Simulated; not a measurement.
# FH₄NPSi (SMILES F[SiH2]N[PH]) (doublet): what the fields show

Input

```
crystal:
  periodic: [false, false, false]
  atoms:
    - symbol: F
      position_ang: [-2.421106, 0.526051, 1.565917]
    - symbol: N
      position_ang: [-0.384004, -0.736092, 0.135648]
    - symbol: P
      position_ang: [0.268911, -2.238954, 0.706275]
    - symbol: Si
      position_ang: [-2.017435, -0.152214, 0.156365]
    - symbol: H
      position_ang: [-2.910592, -1.311404, -0.051942]
    - symbol: H
      position_ang: [-2.129442, 0.898428, -0.882876]
    - symbol: H
      position_ang: [0.337929, -0.076829, -0.142439]
    - symbol: H
      position_ang: [-1.008217, -2.822305, 0.977798]
basis:
  gaussian: {orbitals: def2-TZVPD}
output: {forces: true, orbitals: {seedname: orbitals}}
hamiltonian: {xc: pbe0}
magnetization: {spin_polarized: true, initial_magnetization: 1}
```

Launched as:

```sh
dft run input.yaml --threads 1 --pin off --max-ram 2610MiB --events-out events.jsonl --progress --plain --runs-dir runs
```

Geometry: B3LYP/6-31G*.

Level of theory: isolated molecule in a Gaussian basis; Kohn-Sham density functional theory, functional PBE0.

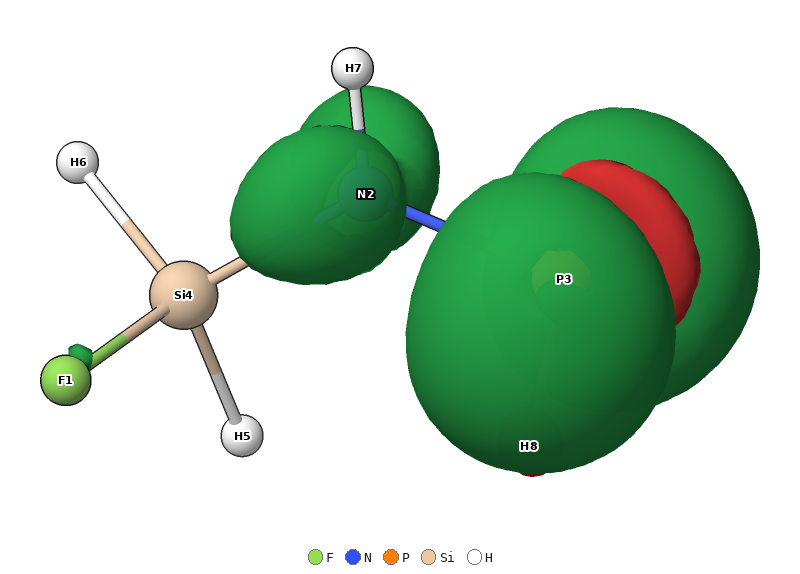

Figure 1. Isosurfaces of the spin density (α minus β) at +0.02 (green) and −0.02 e/Å³ (red), seen at a tilt.

**Where is the unpaired spin?**

The unpaired spin (1 electron) lies mostly on P3 (about 0.8) and N2 (about 0.1), in electrons by Hirshfeld's partition.

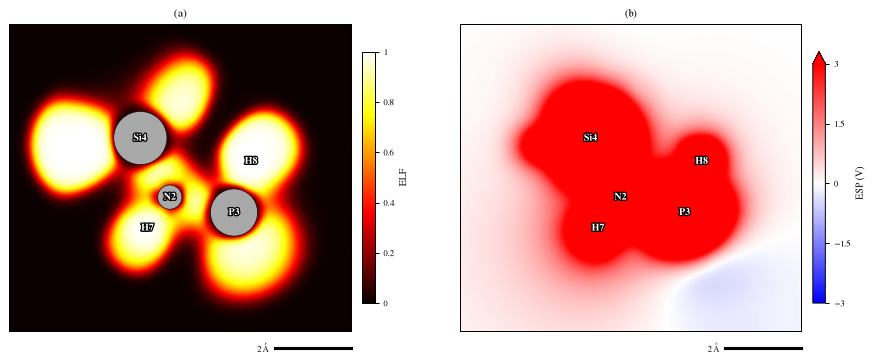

Figure 2. (a) ELF; (b) molecular electrostatic potential on the plane of atoms P3, N2 and Si4. Grey discs cover the atomic cores in the ELF map.

**Interpret the plot.**

The section cuts through N, P, Si and H sites. Si–N (1.73 Å): the ELF peaks at about 0.90 between the atoms, as expected for a polar covalent bond. P–N (1.74 Å): the ELF peaks at about 0.90 between the atoms; a polar covalent bond. N–H (1.02 Å): the ELF climbs to about 1 towards the hydrogen, as it does in any bond to H: a covalent bond by its length. P–H (1.43 Å): the ELF climbs to about 1 towards the hydrogen. The ELF also peaks beside P3, away from the bonds: non-bonding electrons, paired or unpaired. In this plane, outside the dense part of the molecule, the potential is most negative (−0.4 V) near P3.

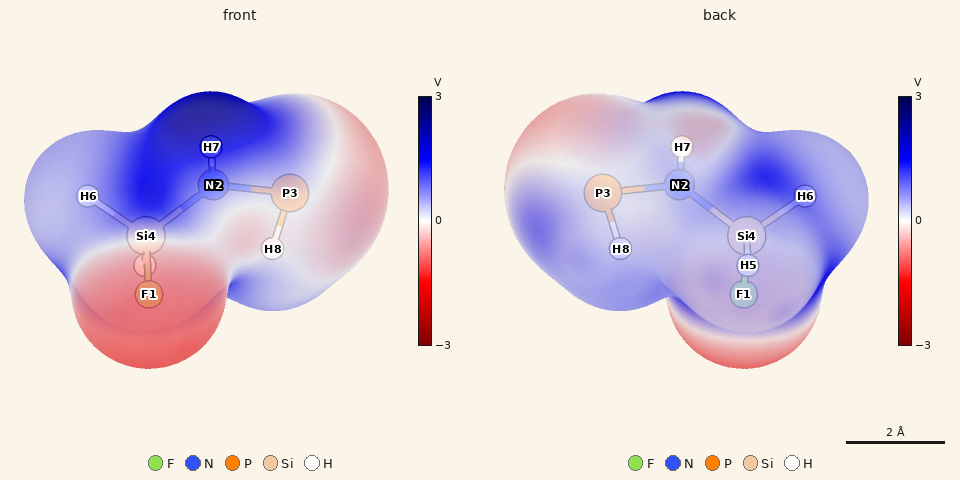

Figure 3. The electrostatic potential painted on the density surface at 0.002 e/bohr³, seen from the front and from behind; the colour scale runs from red (negative) to blue (positive).

**Describe the electrostatic potential map.**

The most negative region (about −1.0 V, or −23 kcal/mol for a unit charge) lies over F1, the most positive (about +2.3 V, or +53 kcal/mol for a unit charge) over H7.

**How polar is the molecule by this calculation?**

Its dipole moment is 1.46 D.

The run behind this (8 atoms in its input) took 7.5 s (wall time) on one thread of AMD EPYC 9R45 (Zen 5). The host was shared, so the time is rough. The program was a development build.
